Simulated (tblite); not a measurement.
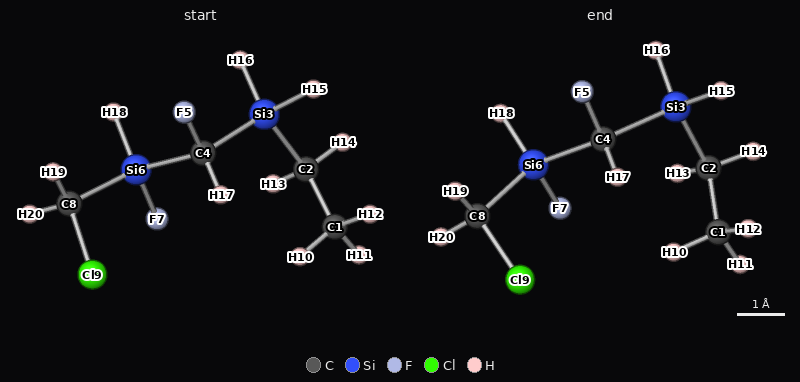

The structure of C4H11ClF2Si2 before (left) and after (right) a relaxation, at one scale.

A ball-and-stick model, seen at a tilt.

These are results of GFN2-xTB geometry optimisation, gas phase (tblite 0.8.0), not measurements. 

Describe what moved and what it gained.

Answer. Over 156 geometry steps the energy falls by 7.12 kcal/mol. Cl9 moves most after the best rigid fit: 0.60 Å. By element the largest moves are Cl 0.60 Å, H 0.59 Å, F 0.49 Å, C 0.37 Å, Si 0.29 Å. Among the contacts that change: Si3–Si6 2.980 → 3.282 Å, Si3–C4 1.838 → 1.929 Å, C4–Si6 1.833 → 1.905 Å, Si6–C8 1.860 → 1.909 Å. Bond angles that change, for instance: Si3–C4–Si6 108.6° → 117.8°, C4–Si3–H16 112.5° → 107.1°, C2–Si3–H15 106.1° → 111.5°.

Time and hardware: the GFN2-xTB geometry optimisation behind this (20 atoms in its input) needed 1.4 s of wall time on one thread of Intel Xeon 6975P-C, with a peak memory of 0.18 GiB. The host was shared with other jobs.
